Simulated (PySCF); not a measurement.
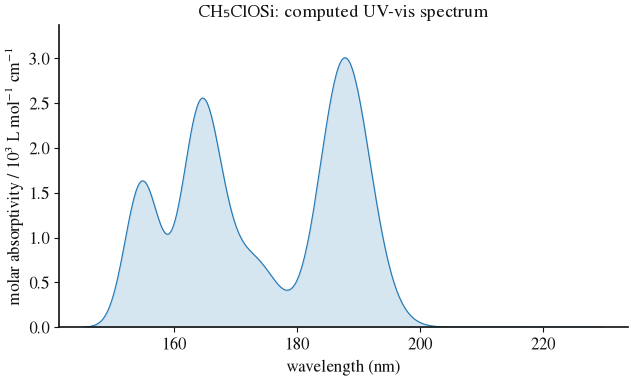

Computed absorption of CH₅ClOSi, SMILES O[SiH2]CCl. Vertical TDDFT excitations, PBE0/def2-SVPD (IEF-PCM dimethylsulfoxide) with PySCF 2.14.0, at a PBE0-D3(BJ)/def2-SVP geometry (no frequency check). The lowest 6 singlet states are shown; each is broadened by a Gaussian of 1/e half-width 0.20 eV.

### Where is the maximum of the broadened curve, and how high is it?

At about 6.6 eV (188 nm), with ε near 3000 L mol⁻¹ cm⁻¹.

### Where is the lowest singlet, and is it bright?

S1 lies at 6.60 eV (188 nm) with f = 0.037, mainly HOMO → LUMO (94 %); it is weak.

Note: one conformer of a flexible molecule; core orbitals are frozen in the response.

Run time: the TDDFT PBE0/def2-SVPD run behind this (9 atoms in its input) took 6.5 s of wall time on one thread of AMD EPYC 7R43, with a peak memory of 0.6 GiB. The host was shared, so the time is rough.
